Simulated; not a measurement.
# Cd2O3: candidate structures, part 3 of 4

Aim: relax 2 candidate structures of Cd2O3 by the same steps and rank them by energy.

DFT PBE, scalar-relativistic, plane waves, PAW.

## 5. Probe: one point at the start (candidate B)

input.yaml reads:

```yaml
crystal:
  lattice:
    - [3.6615304015, 0.0, 0.0]
    - [-1.8307652008, 3.1709783444, 0.0]
    - [0.0, 0.0, 5.701925103]
  atoms:
    - { symbol: Cd, position: [0.3333333333, 0.6666666667, 0.25] }
    - { symbol: Cd, position: [0.6666666667, 0.3333333333, 0.75] }
    - { symbol: O, position: [0.25, 0.25, 0.0] }
    - { symbol: O, position: [0.75, 0.0, 0.0] }
    - { symbol: O, position: [0.0, 0.75, 0.0] }
basis:
  ecutwfc: 420
kpoints:
  mp_grid: { grid: [6, 6, 4] }
hamiltonian:
  xc: pbe
scf:
  occupations: { method: gaussian, width: 0.1 }
  lower_state_search: "off"
output:
  forces: true
  stress: true
  eigenvalues: true
```

The run is started by

```bash
$ dft run input.yaml --threads 1 --pin off --max-ram 2560MiB --backend cpu --events-out ev --progress --plain --runs-dir out
```

Output, cut to the lines that bear on the results:

```text
Warning: RAYON_NUM_THREADS=1 ignored (pool sized by the plan → 1); use --threads N
[...]
Pseudopotentials: kind: paw
Pseudopotential: Cd, paw, valence charge 20, recommended cutoff 420 eV (normal), Cd.paw
Pseudopotential: O, paw, valence charge 6, recommended cutoff 420 eV (normal), O.paw
Functional definition: PBE
[...]
Crystal: 5 atoms, lattice volume = 66.203 Å³
[...]
  atom   2  Cd    -0.00000000     0.00000000    -8.21012208
  atom   3  O      2.17199904     3.76201270     0.00000000
  atom   4  O     -4.34399809    -0.00000000    -0.00000000
  atom   5  O      2.17199904    -3.76201270     0.00000000
[...]
--- Stress (GPa, compression-positive) ---
       62.529655       0.000000       0.000000
        0.000000      62.529655      -0.000000
        0.000000      -0.000000      43.657053
  P = ⅓ Tr σ = 56.2388 GPa (562.388 kbar)
--- Band table (eV; the first three rows and the last of 24) ---
[...]
```

Run time: 7.5 s. Hardware: 1 thread of an x86-64 CPU, shared host; peak memory 0.33 GiB.

Read-out: pressure 56.2 GPa, largest force 8.21 eV/Å, gap on this mesh none (metal). With stress or forces this large, a rough relaxation on a coarse mesh goes ahead of the careful one.

## 6. Coarse relaxation (candidate B)

input.yaml: that of step 5 with these lines changed.

```diff
@@ -24 +24,6 @@
   eigenvalues: true
+relax:
+  adjacent_minimum: "off"
+  f_tol: 0.04
+  max_steps: 70
+  cell: { stress_tol: 0.4 }
```

The run is started by

```bash
$ dft run input.yaml --threads 1 --pin off --max-ram 2560MiB --backend cpu --events-out ev --progress --plain --runs-dir out
```

Output:

```text
Warning: RAYON_NUM_THREADS=1 ignored (pool sized by the plan → 1); use --threads N
[... 9 set-up lines as earlier in the session ...]
Crystal: 5 atoms, lattice volume = 66.203 Å³
Basis set: ecut = 420 eV, 1279 PW (Γ), exchange–correlation on 50×50×80 points (8 copies of the dense FFT grid, shifted against one another)
Bands: 35, of which v1, the nominal top of the filled ones, is band 29 counted from 1 (28 counted from 0)
Symmetry: 6 space group operations
Space group: P321 (ITA 150), of the structure as read, at distance tolerance 4.0e-5 Å
k-points: 24 of 144 (time reversal used)
[... 8 set-up lines as earlier in the session ...]
SCF iter   1: F=—  HF=-18196.780300 eV  |F-HF|=—  |Δ(HF+E_count)|=         —  Δρ=6.25e-3  dr2=1.15e-2  ethr=1.77e-3  ⟨swp⟩=5.6  Hψ=3036  notcnv=0
preconditioner: auto → LDOS  [metal: Δε(μ)=0.038 eV  Ē_g=12.966 eV  σ=0.100 eV  W_gap=0.21  n_scr=22 (ndim 8)  ℏωp=29.6 eV  f_vac=0.047  D(μ)=2.29/eV (n_scr^D=22)  β→1.0]
SCF iter   2: F=—  HF=-18196.784026 eV  |F-HF|=—  |Δ(HF+E_count)|=   3.73e-3  Δρ=3.94e-3  dr2=6.60e-3  ethr=1.98e-5  ⟨swp⟩=2.0  Hψ=1536  notcnv=0
SCF iter   3: F=—  HF=-18196.783050 eV  |F-HF|=—  |Δ(HF+E_count)|=   9.77e-4  Δρ=1.23e-3  dr2=1.07e-3  ethr=1.14e-5  ⟨swp⟩=2.0  Hψ=1242  notcnv=0
SCF iter   4: F=—  HF=-18196.782925 eV  |F-HF|=—  |Δ(HF+E_count)|=   1.24e-4  Δρ=3.35e-4  dr2=5.69e-5  ethr=1.85e-6  ⟨swp⟩=2.8  Hψ=1299  notcnv=0
SCF iter   5: F=—  HF=-18196.782677 eV  |F-HF|=—  |Δ(HF+E_count)|=   2.48e-4  Δρ=1.04e-4  dr2=8.08e-6  ethr=9.81e-8  ⟨swp⟩=2.9  Hψ=1318  notcnv=0
SCF iter   6: F=—  HF=-18196.782676 eV  |F-HF|=—  |Δ(HF+E_count)|=   1.09e-6  Δρ=2.76e-5  dr2=6.10e-7  ethr=1.39e-8  ⟨swp⟩=2.0  Hψ=1203  notcnv=0
SCF iter   7: F=-18196.782676 eV  HF=-18196.782676 eV  |F-HF|=2.35e-9  |Δ(HF+E_count)|=   1.44e-8  Δρ=7.46e-6  dr2=2.14e-8  ethr=1.72e-10  ⟨swp⟩=7.5  Hψ=3299  notcnv=0
SCF 1 converged in 7 iterations: F = -18196.782676 eV  dr2 = 2.14e-8
relax step   1: F+E_penalty+E_count = -18196.78267634 eV  Δ(F+E_penalty+E_count) = +0.000e0 eV  max|allowed force component| = 8.210e0 eV/Å  Δτ_max = 0.0000 Å  P = +56.239 GPa  Ω = 66.203 Å³  (7 SCF iters, dr2 threshold 1.00e-7 eV, accepted)
[... from here on, the SCF cycles and remarks between the steps are left out ...]
relax step   2: F+E_penalty+E_count = -18200.31022821 eV  Δ(F+E_penalty+E_count) = -3.528e0 eV  max|allowed force component| = 3.231e0 eV/Å  Δτ_max = 0.1715 Å  P = +19.888 GPa  Ω = 71.730 Å³  energy of the carried Pulay correction = -1.956e-2 eV  (7 SCF iters, dr2 threshold 5.00e-7 eV, accepted)
relax step   3: F+E_penalty+E_count = -18201.19077273 eV  Δ(F+E_penalty+E_count) = -8.805e-1 eV  max|allowed force component| = 1.138e0 eV/Å  Δτ_max = 0.1738 Å  P = +9.218 GPa  Ω = 71.322 Å³  energy of the carried Pulay correction = -1.817e-2 eV  (7 SCF iters, dr2 threshold 5.00e-7 eV, accepted)
relax step   4: F+E_penalty+E_count = -18201.32303234 eV  Δ(F+E_penalty+E_count) = -1.323e-1 eV  max|allowed force component| = 4.639e-1 eV/Å  Δτ_max = 0.0250 Å  P = -0.926 GPa  Ω = 77.551 Å³  energy of the carried Pulay correction = -3.854e-2 eV  (7 SCF iters, dr2 threshold 5.00e-7 eV, accepted)
relax step   5: F+E_penalty+E_count = -18201.36160640 eV  Δ(F+E_penalty+E_count) = -3.857e-2 eV  max|allowed force component| = 1.475e-1 eV/Å  Δτ_max = 0.0286 Å  P = +0.423 GPa  Ω = 75.539 Å³  energy of the carried Pulay correction = -3.216e-2 eV  (6 SCF iters, dr2 threshold 5.00e-7 eV, accepted)
relax step   6: F+E_penalty+E_count = -18201.36360027 eV  Δ(F+E_penalty+E_count) = -1.994e-3 eV  max|allowed force component| = 1.392e-2 eV/Å  Δτ_max = 0.0098 Å  P = -0.109 GPa  Ω = 75.739 Å³  energy of the carried Pulay correction = -3.280e-2 eV  (6 SCF iters, dr2 threshold 5.00e-7 eV, accepted)
relax step   7: F+E_penalty+E_count = -18201.46013069 eV  Δ(F+E_penalty+E_count) = -9.653e-2 eV  max|allowed force component| = 5.115e-2 eV/Å  Δτ_max = 0.0000 Å  P = +1.568 GPa  Ω = 75.739 Å³  stress off target by 2.21e0 GPa  SCF on the basis re-selected at this cell (its energy is not comparable with the rows above)  (7 SCF iters)
relax step   8: F+E_penalty+E_count = -18201.49317260 eV  Δ(F+E_penalty+E_count) = -3.304e-2 eV  max|allowed force component| = 1.272e-1 eV/Å  Δτ_max = 0.0172 Å  P = +0.699 GPa  Ω = 77.641 Å³  energy of the carried Pulay correction = -4.824e-3 eV  (7 SCF iters, dr2 threshold 5.00e-7 eV, accepted)
relax step   9: F+E_penalty+E_count = -18201.53789636 eV  Δ(F+E_penalty+E_count) = -4.472e-2 eV  max|allowed force component| = 3.330e-1 eV/Å  Δτ_max = 0.0410 Å  P = -0.744 GPa  Ω = 81.099 Å³  energy of the carried Pulay correction = -1.672e-2 eV  (8 SCF iters, dr2 threshold 5.00e-7 eV, accepted)
relax step  10: F+E_penalty+E_count = -18201.59052670 eV  Δ(F+E_penalty+E_count) = -5.263e-2 eV  max|allowed force component| = 4.971e-1 eV/Å  Δτ_max = 0.0442 Å  P = -1.904 GPa  Ω = 83.182 Å³  energy of the carried Pulay correction = -2.476e-2 eV  (8 SCF iters, dr2 threshold 5.00e-7 eV, accepted)
relax step  11: F+E_penalty+E_count = -18201.74448439 eV  Δ(F+E_penalty+E_count) = -1.540e-1 eV  max|allowed force component| = 5.814e-1 eV/Å  Δτ_max = 0.0190 Å  P = -1.990 GPa  Ω = 82.076 Å³  energy of the carried Pulay correction = -1.473e-2 eV  (7 SCF iters, dr2 threshold 5.00e-7 eV, accepted)
relax step  12: F+E_penalty+E_count = -18201.95949374 eV  Δ(F+E_penalty+E_count) = -2.150e-1 eV  max|allowed force component| = 6.032e-1 eV/Å  Δτ_max = 0.0075 Å  P = -2.293 GPa  Ω = 80.050 Å³  energy of the carried Pulay correction = -9.987e-4 eV  (7 SCF iters, dr2 threshold 5.00e-7 eV, accepted)
relax step  13: F+E_penalty+E_count = -18202.17857880 eV  Δ(F+E_penalty+E_count) = -2.191e-1 eV  max|allowed force component| = 4.614e-1 eV/Å  Δτ_max = 0.0187 Å  P = -2.144 GPa  Ω = 77.020 Å³  energy of the carried Pulay correction = +1.431e-2 eV  (6 SCF iters, dr2 threshold 5.00e-7 eV, accepted)
relax step  14: F+E_penalty+E_count = -18202.44524079 eV  Δ(F+E_penalty+E_count) = -2.667e-1 eV  max|allowed force component| = 7.570e-1 eV/Å  Δτ_max = 0.0758 Å  P = +0.219 GPa  Ω = 72.231 Å³  energy of the carried Pulay correction = +2.973e-2 eV  (6 SCF iters, dr2 threshold 5.00e-7 eV, accepted)
relax step  15: F+E_penalty+E_count = -18202.68594401 eV  Δ(F+E_penalty+E_count) = -2.407e-1 eV  max|allowed force component| = 1.276e0 eV/Å  Δτ_max = 0.1085 Å  P = +2.539 GPa  Ω = 67.765 Å³  energy of the carried Pulay correction = +3.917e-2 eV  (6 SCF iters, dr2 threshold 5.00e-7 eV, accepted)
relax step  16: F+E_penalty+E_count = -18202.95940072 eV  Δ(F+E_penalty+E_count) = -2.735e-1 eV  max|allowed force component| = 8.684e-1 eV/Å  Δτ_max = 0.1957 Å  P = -1.709 GPa  Ω = 65.922 Å³  energy of the carried Pulay correction = +4.267e-2 eV  (6 SCF iters, dr2 threshold 5.00e-7 eV, accepted)
relax step  17: F+E_penalty+E_count = -18203.18753168 eV  Δ(F+E_penalty+E_count) = -2.281e-1 eV  max|allowed force component| = 1.006e0 eV/Å  Δτ_max = 0.1946 Å  P = +2.711 GPa  Ω = 62.718 Å³  energy of the carried Pulay correction = +4.542e-2 eV  (7 SCF iters, dr2 threshold 5.00e-7 eV, accepted)
relax step  18: F+E_penalty+E_count = -18203.36216245 eV  Δ(F+E_penalty+E_count) = -1.746e-1 eV  max|allowed force component| = 5.789e-1 eV/Å  Δτ_max = 0.1950 Å  P = +0.680 GPa  Ω = 62.713 Å³  energy of the carried Pulay correction = +4.512e-2 eV  (7 SCF iters, dr2 threshold 5.00e-7 eV, accepted)
relax step  19: F+E_penalty+E_count = -18203.45851788 eV  Δ(F+E_penalty+E_count) = -9.636e-2 eV  max|allowed force component| = 3.980e-1 eV/Å  Δτ_max = 0.1920 Å  P = +3.673 GPa  Ω = 61.009 Å³  energy of the carried Pulay correction = +4.681e-2 eV  (5 SCF iters, dr2 threshold 5.00e-7 eV, accepted)
relax step  20: F+E_penalty+E_count = -18203.51029195 eV  Δ(F+E_penalty+E_count) = -5.177e-2 eV  max|allowed force component| = 3.164e-2 eV/Å  Δτ_max = 0.1522 Å  P = -0.848 GPa  Ω = 62.572 Å³  energy of the carried Pulay correction = +4.600e-2 eV  (5 SCF iters, dr2 threshold 5.00e-7 eV, accepted)
relax step  21: F+E_penalty+E_count = -18203.51202832 eV  Δ(F+E_penalty+E_count) = -1.736e-3 eV  max|allowed force component| = 7.707e-3 eV/Å  Δτ_max = 0.0143 Å  P = +0.018 GPa  Ω = 62.375 Å³  energy of the carried Pulay correction = +4.589e-2 eV  (4 SCF iters, dr2 threshold 5.00e-7 eV, accepted)
relax step  22: F+E_penalty+E_count = -18203.97619080 eV  Δ(F+E_penalty+E_count) = -4.642e-1 eV  max|allowed force component| = 7.798e-2 eV/Å  Δτ_max = 0.0000 Å  P = +8.543 GPa  Ω = 62.375 Å³  stress off target by 1.26e1 GPa  SCF on the basis re-selected at this cell (its energy is not comparable with the rows above)  (7 SCF iters)
relax step  23: F+E_penalty+E_count = -18204.21688480 eV  Δ(F+E_penalty+E_count) = -2.407e-1 eV  max|allowed force component| = 9.309e-2 eV/Å  Δτ_max = 0.0605 Å  P = +3.644 GPa  Ω = 66.234 Å³  energy of the carried Pulay correction = -1.434e-2 eV  (7 SCF iters, dr2 threshold 5.00e-7 eV, accepted)
relax step  24: F+E_penalty+E_count = -18204.41370622 eV  Δ(F+E_penalty+E_count) = -1.968e-1 eV  max|allowed force component| = 2.637e-1 eV/Å  Δτ_max = 0.0709 Å  P = +1.786 GPa  Ω = 69.456 Å³  energy of the carried Pulay correction = -2.509e-2 eV  (8 SCF iters, dr2 threshold 5.00e-7 eV, accepted)
relax step  25: F+E_penalty+E_count = -18204.64653393 eV  Δ(F+E_penalty+E_count) = -2.328e-1 eV  max|allowed force component| = 2.581e-1 eV/Å  Δτ_max = 0.1362 Å  P = +1.114 GPa  Ω = 73.528 Å³  energy of the carried Pulay correction = -3.838e-2 eV  (7 SCF iters, dr2 threshold 5.00e-7 eV, accepted)
relax step  26: F+E_penalty+E_count = -18204.74564759 eV  Δ(F+E_penalty+E_count) = -9.911e-2 eV  max|allowed force component| = 3.904e-3 eV/Å  Δτ_max = 0.1938 Å  P = -0.328 GPa  Ω = 78.942 Å³  energy of the carried Pulay correction = -5.536e-2 eV  (7 SCF iters, dr2 threshold 5.00e-7 eV, accepted)
relax step  27: F+E_penalty+E_count = -18204.75569700 eV  Δ(F+E_penalty+E_count) = -1.005e-2 eV  max|allowed force component| = 1.552e-2 eV/Å  Δτ_max = 0.0068 Å  P = -0.234 GPa  Ω = 78.693 Å³  energy of the carried Pulay correction = -5.494e-2 eV  (6 SCF iters, dr2 threshold 5.00e-7 eV, accepted)
relax step  28: F+E_penalty+E_count = -18205.06971603 eV  Δ(F+E_penalty+E_count) = -3.140e-1 eV  max|allowed force component| = 2.142e-2 eV/Å  Δτ_max = 0.0000 Å  P = +4.429 GPa  Ω = 78.693 Å³  stress off target by 6.12e0 GPa  SCF on the basis re-selected at this cell (its energy is not comparable with the rows above)  (7 SCF iters)
relax step  29: F+E_penalty+E_count = -18205.21403304 eV  Δ(F+E_penalty+E_count) = -1.443e-1 eV  max|allowed force component| = 4.513e-2 eV/Å  Δτ_max = 0.1081 Å  P = +2.278 GPa  Ω = 83.638 Å³  energy of the carried Pulay correction = -1.994e-2 eV  (7 SCF iters, dr2 threshold 5.00e-7 eV, accepted)
relax step  30: F+E_penalty+E_count = -18205.27072622 eV  Δ(F+E_penalty+E_count) = -5.669e-2 eV  max|allowed force component| = 3.510e-2 eV/Å  Δτ_max = 0.1396 Å  P = -0.178 GPa  Ω = 88.660 Å³  energy of the carried Pulay correction = -5.082e-2 eV  (7 SCF iters, dr2 threshold 5.00e-7 eV, accepted)
relax step  31: F+E_penalty+E_count = -18205.26826676 eV  Δ(F+E_penalty+E_count) = +2.459e-3 eV  max|allowed force component| = 7.059e-3 eV/Å  Δτ_max = 0.0561 Å  P = -0.513 GPa  Ω = 89.294 Å³  energy of the carried Pulay correction = -5.531e-2 eV  (8 SCF iters, accepted)
relax step  32: F+E_penalty+E_count = -18205.27609389 eV  Δ(F+E_penalty+E_count) = -7.827e-3 eV  max|allowed force component| = 4.628e-4 eV/Å  Δτ_max = 0.0089 Å  P = +0.191 GPa  Ω = 88.460 Å³  energy of the carried Pulay correction = -4.945e-2 eV  (5 SCF iters, dr2 threshold 5.00e-7 eV, accepted)
relax step  33: F+E_penalty+E_count = -18205.34213555 eV  Δ(F+E_penalty+E_count) = -6.604e-2 eV  max|allowed force component| = 3.542e-4 eV/Å  Δτ_max = 0.0000 Å  P = +0.526 GPa  Ω = 88.460 Å³  stress off target by 8.12e-1 GPa  SCF on the basis re-selected at this cell (its energy is not comparable with the rows above)  (7 SCF iters)
relax step  34: F+E_penalty+E_count = -18205.34343935 eV  Δ(F+E_penalty+E_count) = -1.304e-3 eV  max|allowed force component| = 8.677e-5 eV/Å  Δτ_max = 0.0003 Å  P = +0.138 GPa  Ω = 89.176 Å³  energy of the carried Pulay correction = -2.197e-3 eV  (5 SCF iters, dr2 threshold 5.00e-7 eV, accepted)
relax step  35: F+E_penalty+E_count = -18205.34557134 eV  Δ(F+E_penalty+E_count) = -2.132e-3 eV  max|allowed force component| = 8.508e-5 eV/Å  Δτ_max = 0.0000 Å  P = +0.146 GPa  Ω = 89.176 Å³  stress off target by 2.31e-1 GPa  SCF on the basis re-selected at this cell (its energy is not comparable with the rows above)  (5 SCF iters)
basis re-selected at this cell: Δ(F+E_penalty+E_count) = -2.132e-3 eV, ΔP = +0.009 GPa vs the last step (what re-selecting the basis moved, of the pressure what is left beyond the Pulay correction that the steps carried, after the strain that the cell walked since its last selection, with what the two solves' SCF thresholds leave and, on support functions, any second-order correction that the steps lacked; it is no measure of the basis error at this ecutwfc). This SCF's stress stands 2.31e-1 GPa from its target on what of the cell is left free (relax.cell.stress_tol is 4.00e-1 GPa) and its largest allowed force component is 8.51e-5 eV/Å (relax.f_tol is 4.00e-2 eV/Å): within both
SCF converged after 5 iterations
Free energy (F): -18205.345571 eV
Harris-Foulkes:  -18205.345571 eV  (|F-HF|=1.62e-9)
Internal energy: -18205.300192 eV  (E = F + TS)
E sigma→0 (E₀):  -18205.322882 eV
Entropy (-TS):   -0.045379 eV (-9.076 meV/atom)
Fermi energy:    5.095127 eV
--- Per-component energies (eV) ---
  E_band       = -1088.990327
  E_kinetic    = 1523.986971
  E_local      = -10076.097040  (includes V_loc(G=0)·N_el)
  E_nonlocal   = 215.764681
  E_hartree    = 4577.016611
  E_xc         = -570.413951
  E_vxc        = -719.760806  (∫ρ·V_xc dr)
  E_paw        = -8640.134557  (= ΣΔE_a)
  E_vpaw       = -1186.927492  (= ΣTr[D̂ρ^β])
  E_aug_tail   = 0.007012  (compensation charges beyond the density's cutoff)
  E_ewald      = -5235.429919
  E_smearing   = -0.045379  (= −TS)
  E_closure    = 0.000000  (closes the sum)
  Σ components = -18205.345571   (vs F -18205.345571, Δ=0.00e0)
--- Forces (eV/Å), atoms counted from 1 ---
  atom   1  Cd    -0.00000000     0.00000000    -0.00008508
  atom   2  Cd     0.00000000    -0.00000000     0.00008508
  atom   3  O     -0.00002210    -0.00003827     0.00000000
  atom   4  O      0.00004419     0.00000000     0.00000000
  atom   5  O     -0.00002210     0.00003827     0.00000000
  max |Σ_I F_I| component: 4.63e-17 eV/Å
--- Stress (GPa, compression-positive) ---
        0.231444      -0.000000       0.000000
        0.000000       0.231444      -0.000000
        0.000000      -0.000000      -0.024070
  P = ⅓ Tr σ = 0.1463 GPa (1.463 kbar)
--- Band table (eV; the first three rows and the last of 24) ---
  k-point 0: bands = ["-95.0995", "-95.0991", "-56.1807", "-56.1796", "-56.1764", "-56.1764", "-56.1710", "-56.1710", "-11.8566", "-11.0471", "-11.0471", "-2.5117", "-1.6425", "-1.4597", "-1.4597", "-1.2332", "-1.2332", "-0.8476", "-0.8476", "-0.8244", "-0.8244", "1.3572", "2.7930", "2.7930", "3.7443", "5.0228", "5.0387", "5.0387", "5.3646", "5.3646", "7.3663", "13.1039", "13.2758", "13.2758", "14.1105"]
[... 3 lines left out ...]
--- Relaxed structure (30 steps of the walk, 30 accepted, 5 SCFs on fresh bases) ---
  F+E_penalty+E_count = -18205.34557134 eV   max|allowed force component| = 8.508e-5 eV/Å   (the final SCF, on the basis selected at the relaxed cell)
  cell:  # Å, volume = 89.1761 Å³
    - [5.813488890078027, 4.583364460934437e-11, 2.864917012079324e-17]
    - [-2.9067444450787066, 5.034629063403255, -2.8649170120532445e-17]
    - [4.4613974043862463e-17, -2.5757889922904996e-17, 3.0468030407780735]
  atoms:
    - { symbol: Cd, position: [0.3333333333333333, 0.6666666666666667, 0.5000033406034282] }
    - { symbol: Cd, position: [0.6666666666666666, 0.3333333333333333, 0.49999665939657145] }
    - { symbol: O, position: [0.5000147711017224, 0.5000147711017225, -5.894547321224063e-19] }
    - { symbol: O, position: [0.49998522889827746, -1.079478589666925e-17, -1.088042696593495e-17] }
    - { symbol: O, position: [5.551115123125783e-17, 0.4999852288982775, 9.701517501409081e-18] }
```

Run time: 6.1 min. Hardware: 1 thread of an x86-64 CPU, shared host; peak memory 0.41 GiB.

The steps of the relaxation:

```csv
step,E - E(step 1) (eV/cell),largest force component (eV/Å),pressure (GPa),volume (Å³)
1,0.0000,8.2101,56.24,66.20
2,-3.5276,3.2311,19.89,71.73
3,-4.4081,1.1376,9.22,71.32
4,-4.5404,0.4639,-0.93,77.55
5,-4.5789,0.1475,0.42,75.54
6,-4.5809,0.0139,-0.11,75.74
7,-4.6775,0.0512,1.57,75.74
8,-4.7105,0.1272,0.70,77.64
9,-4.7552,0.3330,-0.74,81.10
10,-4.8079,0.4971,-1.90,83.18
11,-4.9618,0.5814,-1.99,82.08
12,-5.1768,0.6032,-2.29,80.05
13,-5.3959,0.4614,-2.14,77.02
14,-5.6626,0.7570,0.22,72.23
15,-5.9033,1.2762,2.54,67.77
16,-6.1767,0.8684,-1.71,65.92
17,-6.4049,1.0057,2.71,62.72
18,-6.5795,0.5789,0.68,62.71
19,-6.6758,0.3980,3.67,61.01
20,-6.7276,0.0316,-0.85,62.57
21,-6.7294,0.0077,0.02,62.38
22,-7.1935,0.0780,8.54,62.38
23,-7.4342,0.0931,3.64,66.23
24,-7.6310,0.2637,1.79,69.46
25,-7.8639,0.2581,1.11,73.53
26,-7.9630,0.0039,-0.33,78.94
27,-7.9730,0.0155,-0.23,78.69
28,-8.2870,0.0214,4.43,78.69
29,-8.4314,0.0451,2.28,83.64
30,-8.4880,0.0351,-0.18,88.66
31,-8.4856,0.0071,-0.51,89.29
32,-8.4934,0.0005,0.19,88.46
33,-8.5595,0.0004,0.53,88.46
34,-8.5608,0.0001,0.14,89.18
35,-8.5629,0.0001,0.15,89.18
```

Step 1 is the start. Steps 7, 22, 28, 33, 35 each repeat the geometry before them on a plane-wave basis chosen anew, so the energy can jump there without any move. The walk judges its steps with a correction for the finite basis (Pulay term) that this column leaves out, so accepted steps can climb here and lower ones be refused.

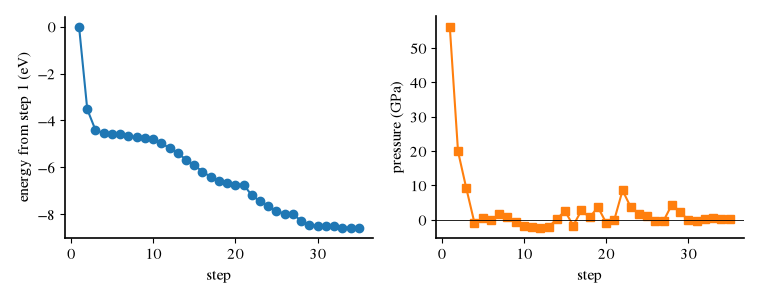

Energy and pressure along the relaxation.

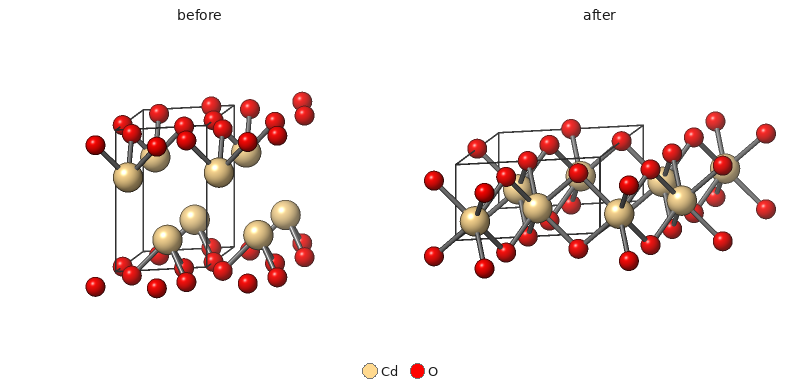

The structure before (left) and after (right) the relaxation, drawn at the same scale.

|  | before | after | change |
| --- | --- | --- | --- |
| a (Å) | 3.662 | 5.813 | +58.8 % |
| b (Å) | 3.662 | 5.813 | +58.8 % |
| c (Å) | 5.702 | 3.047 | -46.6 % |
| volume (Å³/atom) | 13.24 | 17.84 | +34.7 % |
| shortest distance (Å) | 1.585 | 2.267 | +43.0 % |
| space group (0.01 Å) | P321 | P6/mmm | changed |

[end of part 3 of 4]
